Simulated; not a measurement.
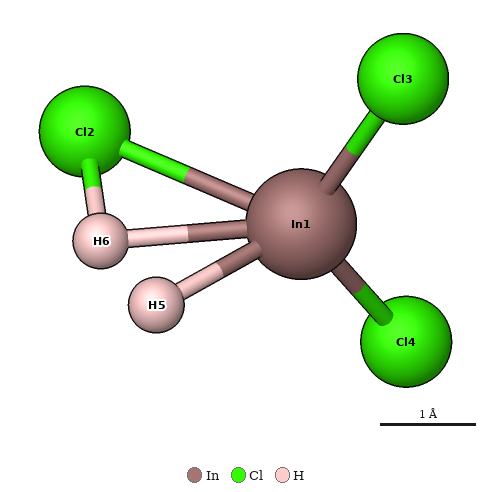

Fig. 1: The structure as given in the input (ball-and-stick view, seen at a tilt; atoms are numbered from 1 in the order of the input). Sticks mark near contacts.

# Run report: InH$_{2}$Cl$_{3}$, molecular dynamics (part 1 of 3)

InH$_{2}$Cl$_{3}$, computed with RKS B3LYP-D4/def2-SVP.

It belongs to a series of runs on one base structure; here: dynamics from the highest image of the converged band. Figures and captions count atoms from 1; the log counts them from 0 in places.

Input:
```yaml
crystal:
  periodic: [false, false, false]
  atoms:
    - { symbol: In, position_ang: [0.019841, -0.424857, -0.154845] }
    - { symbol: Cl, position_ang: [0.024097, -0.022706, 2.454047] }
    - { symbol: Cl, position_ang: [2.067636, 0.183759, -1.109365] }
    - { symbol: Cl, position_ang: [-2.055985, 0.117618, -1.087433] }
    - { symbol: H, position_ang: [0.05539, -2.046243, 0.844433] }
    - { symbol: H, position_ang: [0.047821, -1.409771, 1.724263] }
basis:
  gaussian: { orbitals: def2-SVP }
hamiltonian:
  xc: b3lyp
  dispersion: d4
md:
  timestep: 0.5
  n_steps: 200
  ensemble: nve
  temperature: 100.0
  initial_velocities: maxwell_boltzmann
  seed: 8628
```

Launch command:
```bash
dft run input.yaml --threads 2 --pin off --max-ram 3072MiB --backend cpu --events-out ev --progress --plain --runs-dir out
```

Output:
```
Engine: dft, aarch64-unknown-linux-gnu
Functional definition: B3LYP
  parameter a0 = 0.2
  parameter ax = 0.72
  parameter ac = 0.81
  exchange = (1 - a0 - ax)*slater_x + ax*b88_x + a0*exact_x
  correlation = (1 - ac)*vwn_rpa_c + ac*lyp_c
982 factors; integrals over basis functions are off by at most 3.0e-4 eV
mean field evaluation 1: about -42766.0146 eV, gradient 2.3e1 eV
mean field evaluation 2: about -42764.4803 eV, gradient 3.3e1 eV
mean field evaluation 4: about -42767.5390 eV, gradient 5.7e-1 eV
mean field evaluation 8: about -42767.5400 eV, gradient 1.3e-2 eV
mean field -42767.53996429 eV, -1571.6781048077 hartree, gradient 2.4e-5 eV, S^2 0.000000; 0 other end points of the search recorded, 0 dependent functions left out
the calculation of the forces begins
reference -42767.54022888 eV, -1571.6781145312 hartree; 37, 37 occupied and 53, 53 virtual orbitals, 982 factors
md step     0: t =     0.00 fs  T =   100.0 K  F+E_penalty+E_count = -42767.82068949 eV  E_kin = 0.051704 eV  conserved = -42767.76898549 eV  (23 SCF iters)
these checks for a lower state are left out or cut short: starts, cluster_reference, orbital_swaps, neighbouring_geometries, increment
982 factors; integrals over basis functions are off by at most 3.0e-4 eV
mean field evaluation 16: about -42767.5394 eV, gradient 4.2e-1 eV
mean field -42767.53976436 eV, -1571.6780974607 hartree, gradient 2.2e-5 eV, S^2 0.000000; 0 other end points of the search recorded, 0 dependent functions left out
the calculation of the forces begins
reference -42767.54002893 eV, -1571.6781071833 hartree; 37, 37 occupied and 53, 53 virtual orbitals, 982 factors
md step     1: t =     0.50 fs  T =    99.4 K  F+E_penalty+E_count = -42767.82039317 eV  E_kin = 0.051411 eV  conserved = -42767.76898247 eV  (22 SCF iters)
[... from here on the SCF iterations and repeated set-up lines of each step are left out, up to the last step ...]
md step     2: t =     1.00 fs  T =    97.9 K  F+E_penalty+E_count = -42767.81958415 eV  E_kin = 0.050608 eV  conserved = -42767.76897636 eV  (22 SCF iters)
md step     3: t =     1.50 fs  T =    95.5 K  F+E_penalty+E_count = -42767.81835291 eV  E_kin = 0.049385 eV  conserved = -42767.76896747 eV  (22 SCF iters)
md step     4: t =     2.00 fs  T =    92.6 K  F+E_penalty+E_count = -42767.81683457 eV  E_kin = 0.047878 eV  conserved = -42767.76895624 eV  (22 SCF iters)
md step     5: t =     2.50 fs  T =    89.5 K  F+E_penalty+E_count = -42767.81520173 eV  E_kin = 0.046259 eV  conserved = -42767.76894308 eV  (22 SCF iters)
md step     6: t =     3.00 fs  T =    86.5 K  F+E_penalty+E_count = -42767.81365619 eV  E_kin = 0.044728 eV  conserved = -42767.76892868 eV  (22 SCF iters)
md step     7: t =     3.50 fs  T =    84.1 K  F+E_penalty+E_count = -42767.81241934 eV  E_kin = 0.043505 eV  conserved = -42767.76891393 eV  (22 SCF iters)
md step     8: t =     4.00 fs  T =    82.8 K  F+E_penalty+E_count = -42767.81172185 eV  E_kin = 0.042823 eV  conserved = -42767.76889920 eV  (22 SCF iters)
md step     9: t =     4.50 fs  T =    83.0 K  F+E_penalty+E_count = -42767.81179520 eV  E_kin = 0.042910 eV  conserved = -42767.76888504 eV  (22 SCF iters)
md step    10: t =     5.00 fs  T =    85.1 K  F+E_penalty+E_count = -42767.81286320 eV  E_kin = 0.043991 eV  conserved = -42767.76887193 eV  (22 SCF iters)
md step    11: t =     5.50 fs  T =    89.5 K  F+E_penalty+E_count = -42767.81513448 eV  E_kin = 0.046274 eV  conserved = -42767.76886034 eV  (22 SCF iters)
md step    12: t =     6.00 fs  T =    96.6 K  F+E_penalty+E_count = -42767.81879577 eV  E_kin = 0.049945 eV  conserved = -42767.76885099 eV  (22 SCF iters)
md step    13: t =     6.50 fs  T =   106.7 K  F+E_penalty+E_count = -42767.82400334 eV  E_kin = 0.055159 eV  conserved = -42767.76884468 eV  (27 SCF iters)
md step    14: t =     7.00 fs  T =   120.0 K  F+E_penalty+E_count = -42767.83087229 eV  E_kin = 0.062030 eV  conserved = -42767.76884275 eV  (27 SCF iters)
md step    15: t =     7.50 fs  T =   136.6 K  F+E_penalty+E_count = -42767.83945906 eV  E_kin = 0.070612 eV  conserved = -42767.76884730 eV  (27 SCF iters)
md step    16: t =     8.00 fs  T =   156.4 K  F+E_penalty+E_count = -42767.84973396 eV  E_kin = 0.080873 eV  conserved = -42767.76886128 eV  (27 SCF iters)
md step    17: t =     8.50 fs  T =   179.2 K  F+E_penalty+E_count = -42767.86154086 eV  E_kin = 0.092652 eV  conserved = -42767.76888901 eV  (27 SCF iters)
md step    18: t =     9.00 fs  T =   204.2 K  F+E_penalty+E_count = -42767.87454115 eV  E_kin = 0.105605 eV  conserved = -42767.76893576 eV  (27 SCF iters)
md step    19: t =     9.50 fs  T =   230.4 K  F+E_penalty+E_count = -42767.88814796 eV  E_kin = 0.119141 eV  conserved = -42767.76900658 eV  (25 SCF iters)
md step    20: t =    10.00 fs  T =   256.0 K  F+E_penalty+E_count = -42767.90146637 eV  E_kin = 0.132363 eV  conserved = -42767.76910328 eV  (27 SCF iters)
md step    21: t =    10.50 fs  T =   278.6 K  F+E_penalty+E_count = -42767.91327918 eV  E_kin = 0.144057 eV  conserved = -42767.76922176 eV  (27 SCF iters, 3 dispersion substeps)
md step    22: t =    11.00 fs  T =   295.5 K  F+E_penalty+E_count = -42767.92213346 eV  E_kin = 0.152788 eV  conserved = -42767.76934555 eV  (27 SCF iters, 3 dispersion substeps)
md step    23: t =    11.50 fs  T =   304.0 K  F+E_penalty+E_count = -42767.92660497 eV  E_kin = 0.157163 eV  conserved = -42767.76944231 eV  (27 SCF iters, 3 dispersion substeps)
md step    24: t =    12.00 fs  T =   302.3 K  F+E_penalty+E_count = -42767.92578470 eV  E_kin = 0.156318 eV  conserved = -42767.76946681 eV  (27 SCF iters, 3 dispersion substeps)
md step    25: t =    12.50 fs  T =   291.2 K  F+E_penalty+E_count = -42767.91992788 eV  E_kin = 0.150551 eV  conserved = -42767.76937659 eV  (27 SCF iters, 3 dispersion substeps)
md step    26: t =    13.00 fs  T =   274.4 K  F+E_penalty+E_count = -42767.91101982 eV  E_kin = 0.141858 eV  conserved = -42767.76916163 eV  (27 SCF iters, 3 dispersion substeps)
md step    27: t =    13.50 fs  T =   259.1 K  F+E_penalty+E_count = -42767.90282904 eV  E_kin = 0.133956 eV  conserved = -42767.76887300 eV  (27 SCF iters, 3 dispersion substeps)
md step    28: t =    14.00 fs  T =   254.2 K  F+E_penalty+E_count = -42767.90005574 eV  E_kin = 0.131431 eV  conserved = -42767.76862453 eV  (27 SCF iters, 3 dispersion substeps)
md step    29: t =    14.50 fs  T =   267.0 K  F+E_penalty+E_count = -42767.90661037 eV  E_kin = 0.138069 eV  conserved = -42767.76854154 eV  (27 SCF iters, 3 dispersion substeps)
md step    30: t =    15.00 fs  T =   299.9 K  F+E_penalty+E_count = -42767.92376213 eV  E_kin = 0.155076 eV  conserved = -42767.76868655 eV  (27 SCF iters, 3 dispersion substeps)
md step    31: t =    15.50 fs  T =   348.6 K  F+E_penalty+E_count = -42767.94924839 eV  E_kin = 0.180235 eV  conserved = -42767.76901290 eV  (28 SCF iters, 3 dispersion substeps)
md step    32: t =    16.00 fs  T =   403.4 K  F+E_penalty+E_count = -42767.97798951 eV  E_kin = 0.208598 eV  conserved = -42767.76939156 eV  (28 SCF iters, 3 dispersion substeps)
md step    33: t =    16.50 fs  T =   453.2 K  F+E_penalty+E_count = -42768.00402722 eV  E_kin = 0.234341 eV  conserved = -42767.76968594 eV  (28 SCF iters, 3 dispersion substeps)
md step    34: t =    17.00 fs  T =   488.9 K  F+E_penalty+E_count = -42768.02260439 eV  E_kin = 0.252788 eV  conserved = -42767.76981639 eV  (28 SCF iters, 3 dispersion substeps)
md step    35: t =    17.50 fs  T =   506.1 K  F+E_penalty+E_count = -42768.03143526 eV  E_kin = 0.261659 eV  conserved = -42767.76977624 eV  (28 SCF iters, 3 dispersion substeps)
md step    36: t =    18.00 fs  T =   505.3 K  F+E_penalty+E_count = -42768.03088605 eV  E_kin = 0.261278 eV  conserved = -42767.76960811 eV  (28 SCF iters, 3 dispersion substeps)
md step    37: t =    18.50 fs  T =   491.2 K  F+E_penalty+E_count = -42768.02336623 eV  E_kin = 0.253992 eV  conserved = -42767.76937443 eV  (28 SCF iters, 3 dispersion substeps)
md step    38: t =    19.00 fs  T =   470.5 K  F+E_penalty+E_count = -42768.01239717 eV  E_kin = 0.243266 eV  conserved = -42767.76913131 eV  (25 SCF iters, 3 dispersion substeps)
md step    39: t =    19.50 fs  T =   450.3 K  F+E_penalty+E_count = -42768.00173191 eV  E_kin = 0.232812 eV  conserved = -42767.76891965 eV  (28 SCF iters, 3 dispersion substeps)
md step    40: t =    20.00 fs  T =   437.0 K  F+E_penalty+E_count = -42767.99469090 eV  E_kin = 0.225926 eV  conserved = -42767.76876443 eV  (28 SCF iters, 3 dispersion substeps)
md step    41: t =    20.50 fs  T =   435.3 K  F+E_penalty+E_count = -42767.99373683 eV  E_kin = 0.225058 eV  conserved = -42767.76867900 eV  (27 SCF iters, 3 dispersion substeps)
md step    42: t =    21.00 fs  T =   447.9 K  F+E_penalty+E_count = -42768.00023513 eV  E_kin = 0.231565 eV  conserved = -42767.76867004 eV  (27 SCF iters, 3 dispersion substeps)
md step    43: t =    21.50 fs  T =   475.0 K  F+E_penalty+E_count = -42768.01433079 eV  E_kin = 0.245590 eV  conserved = -42767.76874060 eV  (27 SCF iters, 3 dispersion substeps)
md step    44: t =    22.00 fs  T =   514.5 K  F+E_penalty+E_count = -42768.03489450 eV  E_kin = 0.266002 eV  conserved = -42767.76889244 eV  (26 SCF iters, 3 dispersion substeps)
md step    45: t =    22.50 fs  T =   561.7 K  F+E_penalty+E_count = -42768.05952522 eV  E_kin = 0.290405 eV  conserved = -42767.76911989 eV  (26 SCF iters, 3 dispersion substeps)
md step    46: t =    23.00 fs  T =   609.8 K  F+E_penalty+E_count = -42768.08467117 eV  E_kin = 0.315267 eV  conserved = -42767.76940391 eV  (26 SCF iters, 3 dispersion substeps)
md step    47: t =    23.50 fs  T =   650.4 K  F+E_penalty+E_count = -42768.10597764 eV  E_kin = 0.336276 eV  conserved = -42767.76970148 eV  (26 SCF iters, 3 dispersion substeps)
md step    48: t =    24.00 fs  T =   675.1 K  F+E_penalty+E_count = -42768.11900924 eV  E_kin = 0.349072 eV  conserved = -42767.76993722 eV  (27 SCF iters, 3 dispersion substeps)
md step    49: t =    24.50 fs  T =   677.7 K  F+E_penalty+E_count = -42768.12043373 eV  E_kin = 0.350421 eV  conserved = -42767.77001238 eV  (27 SCF iters, 3 dispersion substeps)
md step    50: t =    25.00 fs  T =   657.0 K  F+E_penalty+E_count = -42768.10950983 eV  E_kin = 0.339670 eV  conserved = -42767.76984023 eV  (27 SCF iters, 3 dispersion substeps)
md step    51: t =    25.50 fs  T =   618.7 K  F+E_penalty+E_count = -42768.08930811 eV  E_kin = 0.319897 eV  conserved = -42767.76941104 eV  (27 SCF iters, 3 dispersion substeps)
md step    52: t =    26.00 fs  T =   576.1 K  F+E_penalty+E_count = -42768.06670963 eV  E_kin = 0.297859 eV  conserved = -42767.76885050 eV  (27 SCF iters, 3 dispersion substeps)
md step    53: t =    26.50 fs  T =   545.4 K  F+E_penalty+E_count = -42768.05040296 eV  E_kin = 0.282002 eV  conserved = -42767.76840139 eV  (27 SCF iters, 3 dispersion substeps)
md step    54: t =    27.00 fs  T =   539.5 K  F+E_penalty+E_count = -42768.04724235 eV  E_kin = 0.278950 eV  conserved = -42767.76829257 eV  (27 SCF iters, 3 dispersion substeps)
md step    55: t =    27.50 fs  T =   561.5 K  F+E_penalty+E_count = -42768.05887823 eV  E_kin = 0.290295 eV  conserved = -42767.76858282 eV  (27 SCF iters, 3 dispersion substeps)
md step    56: t =    28.00 fs  T =   603.1 K  F+E_penalty+E_count = -42768.08091562 eV  E_kin = 0.311801 eV  conserved = -42767.76911439 eV  (27 SCF iters, 3 dispersion substeps)
md step    57: t =    28.50 fs  T =   649.1 K  F+E_penalty+E_count = -42768.10522835 eV  E_kin = 0.335599 eV  conserved = -42767.76962923 eV  (24 SCF iters, 3 dispersion substeps)
md step    58: t =    29.00 fs  T =   684.4 K  F+E_penalty+E_count = -42768.12379140 eV  E_kin = 0.353860 eV  conserved = -42767.76993125 eV  (27 SCF iters, 3 dispersion substeps)
md step    59: t =    29.50 fs  T =   699.6 K  F+E_penalty+E_count = -42768.13169227 eV  E_kin = 0.361728 eV  conserved = -42767.76996385 eV  (27 SCF iters, 3 dispersion substeps)
md step    60: t =    30.00 fs  T =   693.1 K  F+E_penalty+E_count = -42768.12811874 eV  E_kin = 0.358335 eV  conserved = -42767.76978404 eV  (27 SCF iters, 3 dispersion substeps)
md step    61: t =    30.50 fs  T =   669.4 K  F+E_penalty+E_count = -42768.11561535 eV  E_kin = 0.346123 eV  conserved = -42767.76949237 eV  (27 SCF iters, 3 dispersion substeps)
md step    62: t =    31.00 fs  T =   637.1 K  F+E_penalty+E_count = -42768.09858421 eV  E_kin = 0.329400 eV  conserved = -42767.76918430 eV  (27 SCF iters, 3 dispersion substeps)
md step    63: t =    31.50 fs  T =   605.2 K  F+E_penalty+E_count = -42768.08182085 eV  E_kin = 0.312898 eV  conserved = -42767.76892325 eV  (27 SCF iters, 3 dispersion substeps)
md step    64: t =    32.00 fs  T =   581.6 K  F+E_penalty+E_count = -42768.06946982 eV  E_kin = 0.300725 eV  conserved = -42767.76874443 eV  (27 SCF iters, 3 dispersion substeps)
md step    65: t =    32.50 fs  T =   572.0 K  F+E_penalty+E_count = -42768.06441502 eV  E_kin = 0.295752 eV  conserved = -42767.76866303 eV  (27 SCF iters, 3 dispersion substeps)
md step    66: t =    33.00 fs  T =   578.9 K  F+E_penalty+E_count = -42768.06799242 eV  E_kin = 0.299309 eV  conserved = -42767.76868343 eV  (27 SCF iters, 3 dispersion substeps)
md step    67: t =    33.50 fs  T =   601.7 K  F+E_penalty+E_count = -42768.07989562 eV  E_kin = 0.311091 eV  conserved = -42767.76880414 eV  (27 SCF iters, 3 dispersion substeps)
md step    68: t =    34.00 fs  T =   636.7 K  F+E_penalty+E_count = -42768.09820138 eV  E_kin = 0.329184 eV  conserved = -42767.76901758 eV  (27 SCF iters, 3 dispersion substeps)
md step    69: t =    34.50 fs  T =   677.3 K  F+E_penalty+E_count = -42768.11951884 eV  E_kin = 0.350214 eV  conserved = -42767.76930491 eV  (27 SCF iters, 3 dispersion substeps)
md step    70: t =    35.00 fs  T =   715.1 K  F+E_penalty+E_count = -42768.13934225 eV  E_kin = 0.369717 eV  conserved = -42767.76962497 eV  (27 SCF iters, 3 dispersion substeps)
md step    71: t =    35.50 fs  T =   740.5 K  F+E_penalty+E_count = -42768.15275052 eV  E_kin = 0.382843 eV  conserved = -42767.76990707 eV  (27 SCF iters, 3 dispersion substeps)
md step    72: t =    36.00 fs  T =   745.6 K  F+E_penalty+E_count = -42768.15556380 eV  E_kin = 0.385514 eV  conserved = -42767.77004952 eV  (27 SCF iters, 3 dispersion substeps)
md step    73: t =    36.50 fs  T =   727.1 K  F+E_penalty+E_count = -42768.14590809 eV  E_kin = 0.375959 eV  conserved = -42767.76994914 eV  (26 SCF iters, 3 dispersion substeps)
md step    74: t =    37.00 fs  T =   688.9 K  F+E_penalty+E_count = -42768.12572614 eV  E_kin = 0.356164 eV  conserved = -42767.76956176 eV  (26 SCF iters, 3 dispersion substeps)
md step    75: t =    37.50 fs  T =   642.8 K  F+E_penalty+E_count = -42768.10130473 eV  E_kin = 0.332329 eV  conserved = -42767.76897540 eV  (25 SCF iters, 3 dispersion substeps)
md step    76: t =    38.00 fs  T =   606.1 K  F+E_penalty+E_count = -42768.08179576 eV  E_kin = 0.313370 eV  conserved = -42767.76842544 eV  (26 SCF iters, 3 dispersion substeps)
md step    77: t =    38.50 fs  T =   594.6 K  F+E_penalty+E_count = -42768.07561896 eV  E_kin = 0.307430 eV  conserved = -42767.76818859 eV  (26 SCF iters, 3 dispersion substeps)
md step    78: t =    39.00 fs  T =   615.0 K  F+E_penalty+E_count = -42768.08636161 eV  E_kin = 0.317963 eV  conserved = -42767.76839908 eV  (26 SCF iters, 3 dispersion substeps)
md step    79: t =    39.50 fs  T =   661.2 K  F+E_penalty+E_count = -42768.11081335 eV  E_kin = 0.341867 eV  conserved = -42767.76894612 eV  (23 SCF iters, 3 dispersion substeps)
md step    80: t =    40.00 fs  T =   717.6 K  F+E_penalty+E_count = -42768.14058241 eV  E_kin = 0.371026 eV  conserved = -42767.76955654 eV  (23 SCF iters, 3 dispersion substeps)
md step    81: t =    40.50 fs  T =   766.2 K  F+E_penalty+E_count = -42768.16613269 eV  E_kin = 0.396154 eV  conserved = -42767.76997918 eV  (23 SCF iters, 3 dispersion substeps)
md step    82: t =    41.00 fs  T =   793.9 K  F+E_penalty+E_count = -42768.18060736 eV  E_kin = 0.410501 eV  conserved = -42767.77010588 eV  (23 SCF iters, 3 dispersion substeps)
md step    83: t =    41.50 fs  T =   796.1 K  F+E_penalty+E_count = -42768.18160790 eV  E_kin = 0.411638 eV  conserved = -42767.76997006 eV  (23 SCF iters, 3 dispersion substeps)
md step    84: t =    42.00 fs  T =   775.9 K  F+E_penalty+E_count = -42768.17084552 eV  E_kin = 0.401171 eV  conserved = -42767.76967479 eV  (23 SCF iters, 3 dispersion substeps)
md step    85: t =    42.50 fs  T =   741.4 K  F+E_penalty+E_count = -42768.15264700 eV  E_kin = 0.383319 eV  conserved = -42767.76932834 eV  (24 SCF iters, 3 dispersion substeps)
md step    86: t =    43.00 fs  T =   702.6 K  F+E_penalty+E_count = -42768.13230052 eV  E_kin = 0.363291 eV  conserved = -42767.76900994 eV  (23 SCF iters, 3 dispersion substeps)
md step    87: t =    43.50 fs  T =   669.2 K  F+E_penalty+E_count = -42768.11477534 eV  E_kin = 0.346008 eV  conserved = -42767.76876705 eV  (24 SCF iters, 3 dispersion substeps)
md step    88: t =    44.00 fs  T =   648.5 K  F+E_penalty+E_count = -42768.10391480 eV  E_kin = 0.335291 eV  conserved = -42767.76862370 eV  (23 SCF iters, 3 dispersion substeps)
```

Cost: the B3LYP-D4/def2-SVP dynamics run behind this (6 atoms in its input) took 7.9 min of wall time on 2 threads of Arm Neoverse V1, with a peak memory of 0.21 GiB. The host was shared with other jobs. The program was a development build.
